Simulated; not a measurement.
A series of calculations on GeH$_{3}$SOCl$_{2}$F

**1. Relaxation**

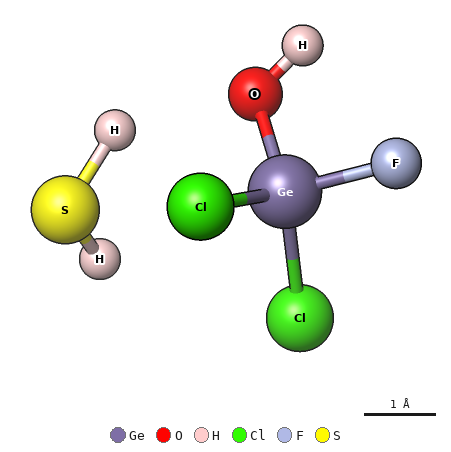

Starting structure of GeH3SOCl2F. A ball-and-stick model, seen from a free direction.

The run was meant to prepare an end point of a later path (reaction) calculation, from a guessed geometry; whether the relaxed structure still is that end point isn't judged here.

These are results of RKS PBE0-D4/def2-SVP, not measurements.

The input:
```yaml
crystal:
  periodic: [false, false, false]
  atoms:
    - { symbol: Ge, position_ang: [-0.133075, -0.078161, -0.010519] }
    - { symbol: O, position_ang: [-0.231705, -0.06619, 1.749926] }
    - { symbol: H, position_ang: [-0.866601, -0.736538, 2.044459] }
    - { symbol: Cl, position_ang: [1.82593, -0.439009, -0.731371] }
    - { symbol: Cl, position_ang: [-1.086803, 1.559214, -0.950187] }
    - { symbol: F, position_ang: [-1.063608, -1.470243, -0.440159] }
    - { symbol: S, position_ang: [1.595062, 2.533923, 1.438866] }
    - { symbol: H, position_ang: [2.748544, 1.834079, 1.438449] }
    - { symbol: H, position_ang: [1.006354, 1.669626, 2.335937] }
basis:
  gaussian: { orbitals: def2-SVP }
hamiltonian:
  xc: pbe0
  dispersion: d4
relax:
  f_tol: 0.03
  max_steps: 50
```

Launched with:
```bash
dft run input.yaml --threads 4 --pin off --max-ram 5120MiB --backend cpu --events-out ev --progress --plain --runs-dir out
```

Q: Where does the relaxation end?

A: Over 3 geometry steps the energy falls by 0.015 eV. Largest force component: 0.45 eV/Å at the start, 0.028 eV/Å at the end. H9 moves most after the best rigid fit: 0.099 Å. Largest moves by element: H 0.099 Å, S 0.061 Å, F 0.034 Å, Ge 0.033 Å, O 0.028 Å, Cl 0.021 Å. Among the contacts that change: Ge1–S7 3.451 → 3.544 Å, S7–H9 1.378 → 1.349 Å, Ge1–O2 1.763 → 1.754 Å.

The structure at the end:

```xyz
9

Ge   -0.1570   -0.0996   -0.0197
O    -0.2488   -0.0789    1.7315
H    -0.8428   -0.7821    2.0312
Cl    1.8065   -0.4455   -0.7354
Cl   -1.0836    1.5524   -0.9578
F    -1.0877   -1.4907   -0.4524
S     1.6336    2.5733    1.4657
H     2.7488    1.8132    1.4548
H     1.0252    1.7647    2.3576
```

After the run, drawn alike:

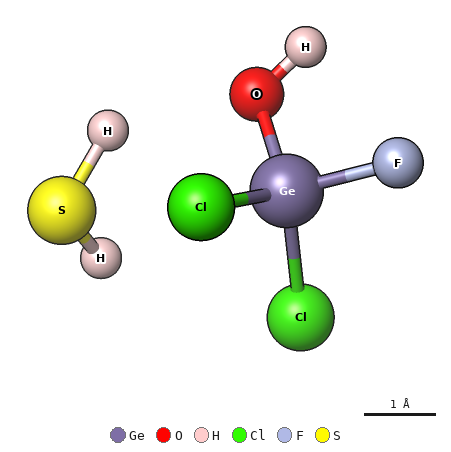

Limits of the set-up: the start holds two separate molecules, 2.2 Å apart at their closest, whose relative position is a soft coordinate.

**2. Relaxation**

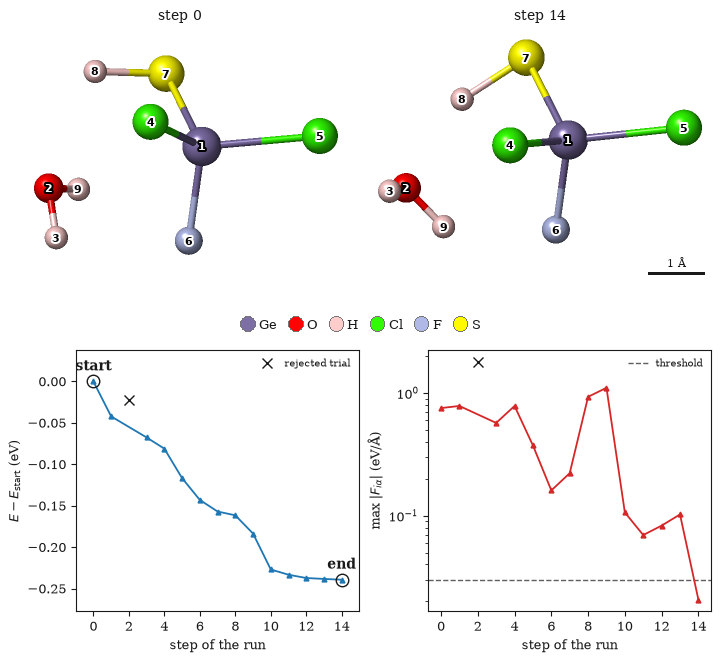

First and last geometry of a relaxation of GeH₃SOCl₂F, with the history of the run. Style: ball-and-stick. Shown at a tilt.

The run was meant to prepare an end point of a later path (reaction) calculation, from a guessed geometry; whether the relaxed structure still is that end point isn't judged here.

All numbers below come from an electronic-structure code, RKS PBE0-D4/def2-SVP.

Input file:
```yaml
crystal:
  periodic: [false, false, false]
  atoms:
    - { symbol: Ge, position_ang: [0.221586, 0.735527, -0.333922] }
    - { symbol: O, position_ang: [0.672747, -0.259681, 2.42711] }
    - { symbol: H, position_ang: [0.006276, -0.943822, 2.287127] }
    - { symbol: Cl, position_ang: [1.642853, -0.747877, -0.869946] }
    - { symbol: Cl, position_ang: [-0.598961, 1.628995, -2.086147] }
    - { symbol: F, position_ang: [-1.135294, -0.078985, 0.381202] }
    - { symbol: S, position_ang: [1.030376, 2.388643, 0.92754] }
    - { symbol: H, position_ang: [1.830864, 1.535398, 1.606979] }
    - { symbol: H, position_ang: [0.123653, 0.548502, 2.535457] }
basis:
  gaussian: { orbitals: def2-SVP }
hamiltonian:
  xc: pbe0
  dispersion: d4
relax:
  f_tol: 0.03
  max_steps: 50
```

Command:
```bash
dft run input.yaml --threads 4 --pin off --max-ram 5120MiB --backend cpu --events-out ev --progress --plain --runs-dir out
```

> Did the run converge, and what did it change?

It converged. H3 moves most after the best rigid fit: 1.00 Å. By element the largest moves are H 1.00 Å, F 0.47 Å, Cl 0.43 Å, S 0.37 Å, O 0.29 Å, Ge 0.18 Å. Near-neighbour distances that change, for instance: Ge1–S7 2.231 → 2.164 Å, S7–H8 1.353 → 1.374 Å, Ge1–Cl4 2.123 → 2.143 Å, O2–H9 0.983 → 0.969 Å. Bond angles that change, for instance: Cl5–Ge1–S7 107.1° → 112.7°, Ge1–S7–H8 91.8° → 87.0°, Cl4–Ge1–F6 107.4° → 102.7°. Among other motions, groups turn about Ge1–S7 by about 30°. The energy falls by 0.239 eV in 13 accepted moves (14 points after the start). Largest force component: 0.75 eV/Å at the start, 0.021 eV/Å at the end. The line search rejected the trial step at point 2 of the run, counted from 0.

**3. Path**

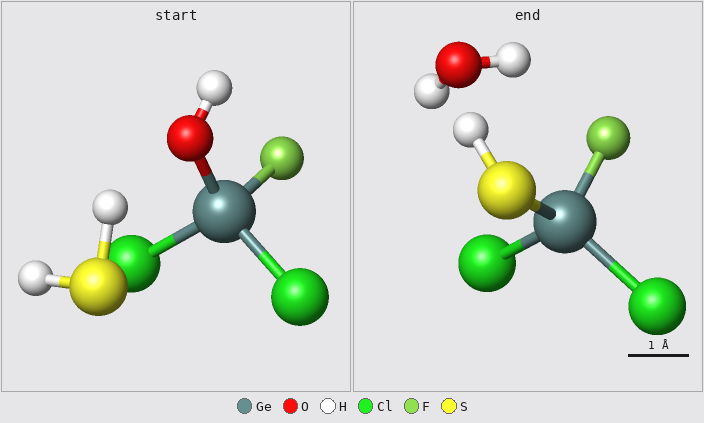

The two relaxed end points of a path for GeH$_{3}$SOCl$_{2}$F, made up at the start of GeHOCl$_{2}$F and H₂S. Style: ball-and-stick. Shown from a free direction.

All numbers below come from an electronic-structure code, RKS PBE0-D4/def2-SVP.

Set-up: 7 movable images; climbing image; force threshold 0.05 eV/Å; iteration limit 60.

Start:
```xyz
9

Ge   -0.1571   -0.0996   -0.0197
O    -0.2488   -0.0790    1.7315
H    -0.8427   -0.7822    2.0312
Cl    1.8064   -0.4454   -0.7355
Cl   -1.0837    1.5524   -0.9577
F    -1.0877   -1.4906   -0.4524
S     1.6336    2.5732    1.4657
H     2.7488    1.8132    1.4547
H     1.0253    1.7646    2.3577
```

End:
```xyz
9

Ge    0.2244    0.8588   -0.4091
O     0.6229   -0.0079    2.6574
H     1.0178   -0.8344    2.3521
Cl    1.2663   -0.9907   -0.7005
Cl   -0.4962    1.5362   -2.2897
F    -1.1722    0.3714    0.5162
S     1.3391    2.3795    0.6537
H     1.2852    1.5513    1.7490
H    -0.2931   -0.0575    2.3464
```

Predict the minimum-energy path and its barrier.

Answer. Forward barrier 66.1 kJ/mol, backward barrier 112.9 kJ/mol, with image 2 at the top; the reaction energy is −46.8 kJ/mol. Breaking: Ge1–O2 (1.75 → 1.89 at the top → 3.21 Å), S7–H9 (1.35 → 1.63 at the top → 3.39 Å). Forming: Ge1–S7 (3.54 → 2.51 at the top → 2.16 Å), O2–H9 (2.33 → 1.22 at the top → 0.97 Å). The band converged in 26 iterations, with a climbing image at the top. At the top, the vibrational analysis gives one imaginary mode (1008i cm⁻¹), as a transition state must have.

Energies of the converged images:

```csv
image,path (Å),E (kJ/mol)
0,0.00,0.0
1,0.75,13.1
2,1.50,66.1
3,2.38,16.5
4,3.26,-3.7
5,4.14,-26.3
6,5.02,-38.2
7,5.91,-40.5
8,6.80,-46.8
```

The geometry at the top of the path:

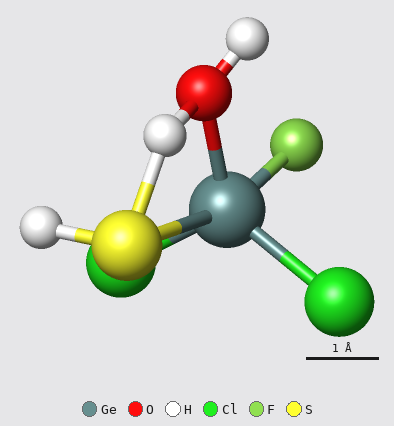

Limits of the set-up: the start holds two separate molecules, 2.3 Å apart at their closest, whose relative position is a soft coordinate.

The run took 8.1 min on 4 threads of Arm Neoverse V1 (shared host), peak memory 0.37 GiB.
